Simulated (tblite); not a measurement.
**Run report: C2H3AlClF2 (charge +1), frequency calculation**

- system: C2H3AlClF2, charge +1
- method: GFN2-xTB harmonic vibrations, gas phase (tblite 0.8.0)

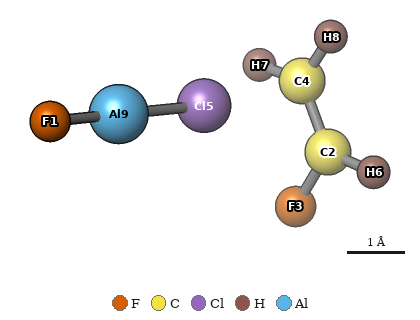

Fig. 1: The input geometry (ball-and-stick view, seen at a tilt; atoms are numbered from 1 in the order of the input). Sticks mark near contacts. Bond lengths as drawn: Al–Cl 2.01 Å, Al–F 1.62 Å, C–C 1.34 Å, C–F 1.32 Å and C–H 1.08 Å.

**The input**
```
{"job": {"kind": "ir", "xc": "GFN2-xTB", "basis": "xTB"}, "charge": 1, "multiplicity": 1}
F      0.367263     3.093132     4.076338
C      0.450300    -1.201433    -0.672801
F      0.165320    -2.209813     0.123712
C     -0.465852    -0.268377    -0.965715
Cl     0.021582     1.015353     1.109618
H      1.485108    -1.202512    -0.994088
H     -1.496852    -0.394705    -0.672315
H     -0.229726     0.523329    -1.655316
Al     0.205891     2.168272     2.750848
```

The first line tells a small driver script what to run in tblite; the rest is the geometry in Å.

Run on 1 CPU thread, shared host.

Command:
```bash
OMP_NUM_THREADS=1 python <driver script> task.json out
```

**Log**
```
mode    cm-1     km/mol
  1      45.9      2.99
  2      63.7      0.70
  3      78.2      1.33
  4     172.6      2.13
  5     189.5     12.39
  6     193.8     11.93
  7     207.9     43.51
  8     456.4      8.08
  9     472.2     60.06
 10     723.0      2.29
 11     885.1      3.41
 12     907.4     61.31
 13     940.6     34.87
 14     984.0     98.72
 15    1162.9    126.85
 16    1239.0      6.43
 17    1338.2     33.92
 18    1598.2    434.84
 19    3058.2     12.91
 20    3096.8     18.30
 21    3149.0      4.53
ZPE 125.385  H(298)-E 149.945  G(298)-E 36.468 kJ/mol  S 380.60 J/(mol K)
```

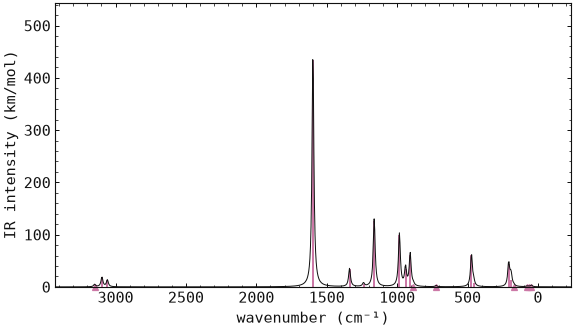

Fig. 2: Harmonic infrared spectrum, unscaled: sticks (degenerate modes added up, dark ones marked on the axis) with a Lorentzian envelope of 16 cm⁻¹ full width, scaled to the tallest stick. 21 modes from 46 to 3149 cm⁻¹, none imaginary. The strongest line is at 1598 cm⁻¹ (435 km/mol).

**Results in brief**

```json
{"quantity": "outcome", "value": "converged"}
{"quantity": "total energy", "value": "−558.1107 eV"}
{"quantity": "zero-point energy", "value": "29.9680 kcal/mol"}
{"quantity": "peak memory", "value": "0.37 GiB"}
```

Run time: the GFN2-xTB harmonic vibrations run behind this (9 atoms in its input) took 0.3 s (wall time) on one thread of Arm Neoverse V1. The machine was shared with other jobs, which can slow a run.
